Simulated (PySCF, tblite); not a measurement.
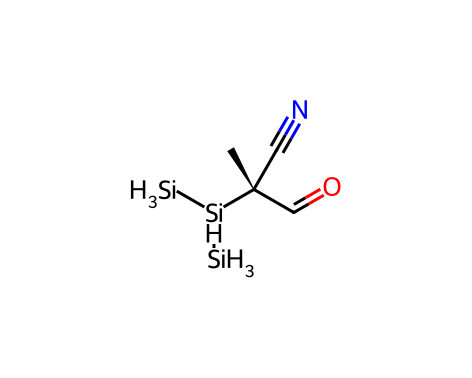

2D structure.

Give its SMILES.

C[C@@](C#N)(C=O)[SiH]([SiH3])[SiH3]

What is the molecular formula?

C4H11NOSi3.

An optimisation with GFN2-xTB gave a structure of which point group?

C1.

The parts below concern this one geometry. Atoms keep their numbers from picture to picture. The computed structure is the end point of a GFN2-xTB optimisation. A GFN2-xTB frequency run at this geometry shows a minimum.

## Shape

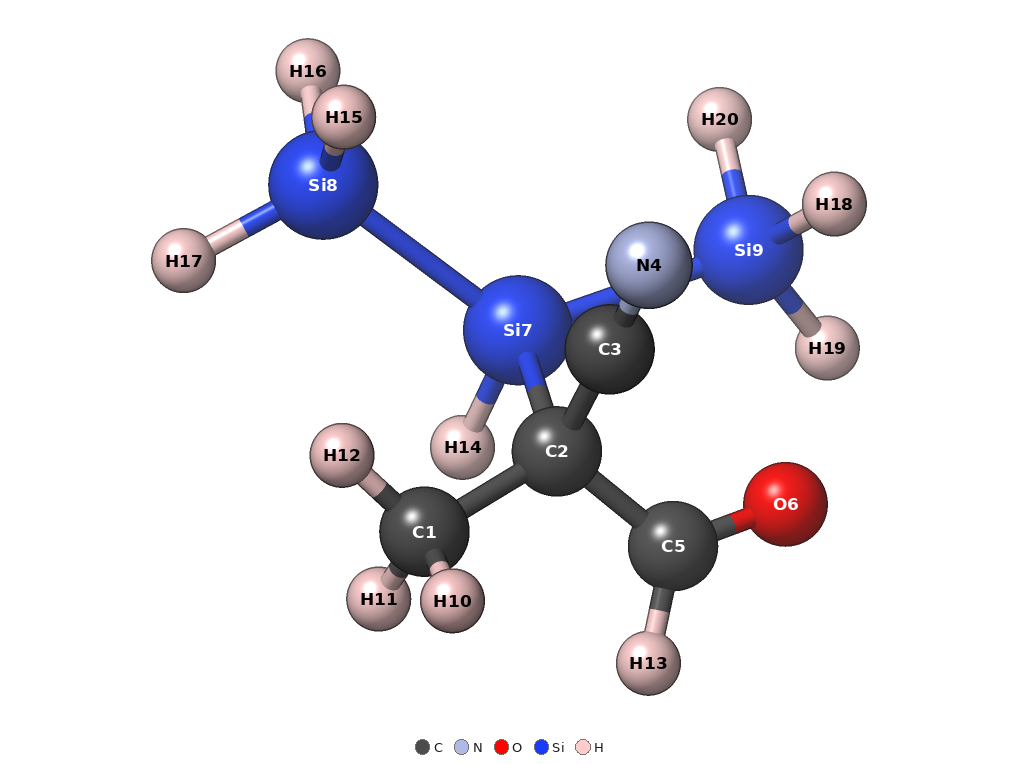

Numbered structure. A GFN2-xTB frequency run at this geometry shows a minimum.

What is the geometry at C1?

C1 has 4 neighbours (C2 at 1.52, H10 at 1.09, H11 at 1.09, H12 at 1.09 Å); the arrangement is tetrahedral.

What is the geometry at Si9?

Si9 has 4 neighbours (Si7 at 2.34, H18 at 1.46, H19 at 1.46, H20 at 1.48 Å); the arrangement is tetrahedral.

Describe the coordination of atom 5.

C5 has 3 neighbours (C2 at 1.47, O6 at 1.21, H13 at 1.11 Å); the arrangement is trigonal planar.

How are the neighbours of atom 8 arranged?

Si8 has 4 neighbours (Si7 at 2.33, H15 at 1.46, H16 at 1.46, H17 at 1.47 Å); the arrangement is tetrahedral.

What is the dihedral angle C5–C2–Si7–Si9?

50° in size, that is gauche.

## NMR shielding

The questions are on isotropic NMR shieldings of the C atoms. A GFN2-xTB frequency run at this geometry shows a minimum. Properties computed with GIAO PBE0/pcSseg-1 NMR shielding, non-relativistic, gas phase (PySCF 2.14.0).

Give the isotropic NMR shieldings of the C atoms atom by atom.

```tsv
atom	σ (ppm)
C1	166.5
C2	154.3
C3	63.3
C5	−23.7
```

## Electronic properties

A GFN2-xTB frequency run at this geometry shows a minimum. Level of theory: PBE0/pcSseg-1, gas phase (PySCF 2.14.0).

What is the dipole moment?

4.46 D.

Give the HOMO–LUMO gap at this level.

6.10 eV.

Give the HOMO energy (Kohn–Sham orbital) at this level.

−8.03 eV.

## Charges

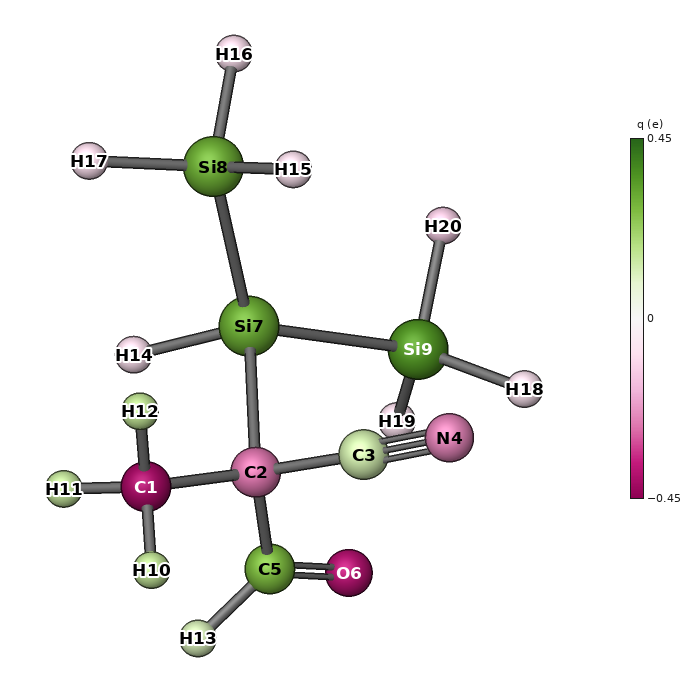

Atoms are coloured by their IAO charges. A GFN2-xTB frequency run at this geometry shows a minimum. Method: PBE0/pcSseg-1, gas phase (PySCF 2.14.0).

Which atom carries the highest charge (most positive or least negative)?

Si9 (0.35 e).

And the lowest?

C1 (−0.41 e).

Give the IAO charges atom by atom.

| atom | value (e) |
| --- | --- |
| C1 | −0.41 |
| C2 | −0.27 |
| C3 | 0.13 |
| N4 | −0.25 |
| C5 | 0.27 |
| O6 | −0.38 |
| Si7 | 0.31 |
| Si8 | 0.30 |
| Si9 | 0.35 |
| H10 | 0.16 |
| H11 | 0.15 |
| H12 | 0.16 |
| H13 | 0.12 |
| H14 | −0.09 |
| H15 | −0.08 |
| H16 | −0.09 |
| H17 | −0.09 |
| H18 | −0.07 |
| H19 | −0.08 |
| H20 | −0.13 |

The geometry is semi-empirical. Around Si such bond lengths and angles can be off by a tenth of an ångström or more and by several degrees, and values that hang on the shape move with them.

Wall time with 20 atoms in the input: PBE0/pcSseg-1 NMR shielding in PySCF, 1.7 min, on one thread of Intel Xeon at 2.7 GHz. The hosts were shared with other jobs.
